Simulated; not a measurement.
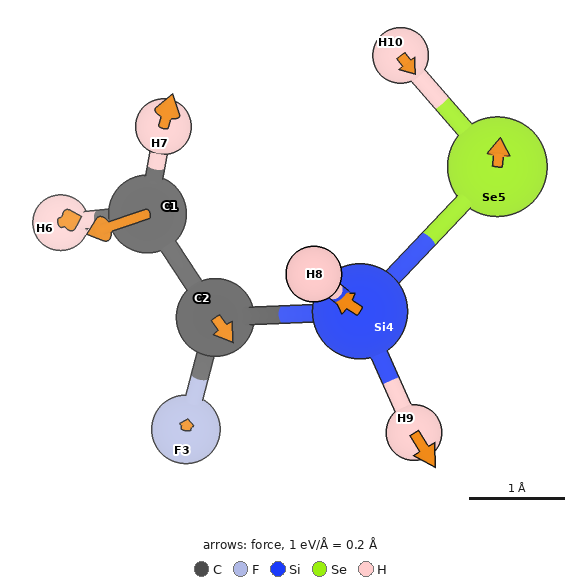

Starting geometry of C2H5FSeSi (coarse preliminary run) with the computed forces as orange arrows. The picture is a ball-and-stick view, seen at a tilt.

The start comes from a force field.

Level of theory: RKS PBE-D4/def2-SVP. Settings: force threshold 0.03 eV/Å; at most 200 steps.

> Is this structure relaxed? If not, where do the atoms go?

It isn't relaxed: the largest force vector, on C1, is 4.33 eV/Å. The final displacements have little in common with the starting forces (cosine between the two patterns 0.03). The largest move after the best rigid fit is that of H7, 1.18 Å. By element the largest moves are H 1.18 Å, F 1.16 Å, Se 0.55 Å, C 0.50 Å, Si 0.19 Å. Some distances before and after: Si4–H9 1.399 → 1.501 Å, Se5–H10 1.562 → 1.486 Å, Si4–Se5 2.225 → 2.297 Å, C1–H6 1.160 → 1.102 Å. Among the angles between lasting bonds that change: Se5–Si4–H9 112.0° → 103.9°, C1–C2–Si4 119.4° → 125.4°, C2–C1–H7 125.5° → 119.9°. Among other motions, groups turn about C2–Si4 by about 55°. Over 13 accepted moves (14 points after the start) the energy falls by 12.4 kcal/mol. The largest force component goes from 3.6 to 0.015 eV/Å. The line search rejected the trial step at point 11 of the run, counted from 0.

Cost: the run behind this (10 atoms in its input) took 23 s of wall time on 4 threads of Arm Neoverse V1. Launch command: `dft run in.yaml --threads 4 --pin off --events-out ev --progress --plain --max-ram 10444MiB`. The host was shared with other jobs. The program was a development build.
